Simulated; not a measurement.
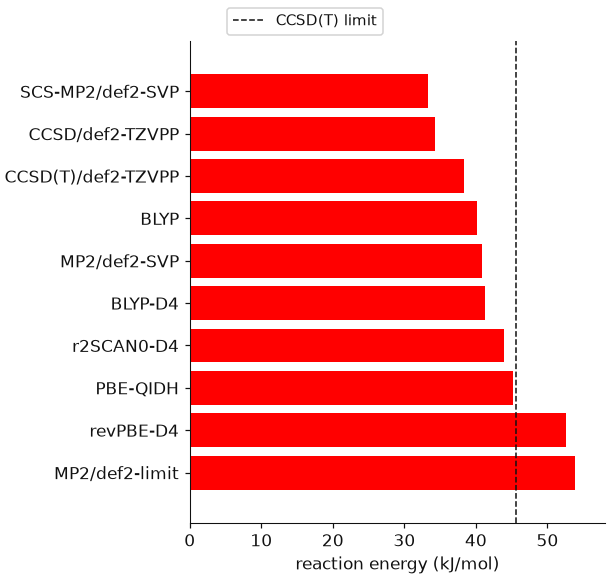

Electronic reaction energy of PH₃Te (P[TeH]) + AlH₃O ([OH][AlH2]) → AlPH₄O ([AlH2][O]P) + H₂Te ([TeH2]) (SMILES in brackets) at several levels (functionals in def2-TZVPP unless a basis is named), isolated molecules at PBE0-D4 triple-zeta geometries, minima by their frequencies, no zero-point or thermal terms. The line is frozen-core CCSD(T) at the basis limit (MP2 extrapolated from triple and quadruple zeta, plus CCSD(T) less MP2 in a smaller set). PBE-QIDH holds a correlation term that converges slowly with the basis, so part of the distance to the limit is basis error. No dispersion term is added to BLYP and PBE-QIDH. The distance of SCS-MP2/def2-SVP, CCSD/def2-TZVPP, CCSD(T)/def2-TZVPP and MP2/def2-SVP to the limit includes basis error. Core potentials past Kr. The limit lies 7.2 kJ/mol from CCSD(T)/def2-TZVPP, so the line itself is uncertain by a part of that.

What do zero-point energy and temperature add?

Answer. Zero-point change −10.2 kJ/mol; at 298.15 K and 1 bar the CCSD(T) limit plus thermal terms gives an enthalpy of reaction of 37.4 and a free energy of 35.9 kJ/mol (harmonic PBE0-D4 modes, ideal gas).

Give the values.

Answer.
| level | kJ/mol | less CCSD(T) limit |
| --- | --- | --- |
| SCS-MP2/def2-SVP | 33.4 | −12.2 |
| CCSD/def2-TZVPP | 34.2 | −11.4 |
| CCSD(T)/def2-TZVPP | 38.4 | −7.2 |
| BLYP | 40.2 | −5.5 |
| MP2/def2-SVP | 40.9 | −4.7 |
| BLYP-D4 | 41.3 | −4.3 |
| r2SCAN0-D4 | 43.9 | −1.7 |
| PBE-QIDH | 45.1 | −0.5 |
| revPBE-D4 | 52.6 | 7.0 |
| MP2/def2-limit | 53.8 | 8.2 |
| CCSD(T) limit | 45.6 | 0.0 |

Caveats: outer-core shells are correlated without core-valence functions, which makes the correlated values less sure; spin-orbit coupling is left out, and with Te it can shift these values.
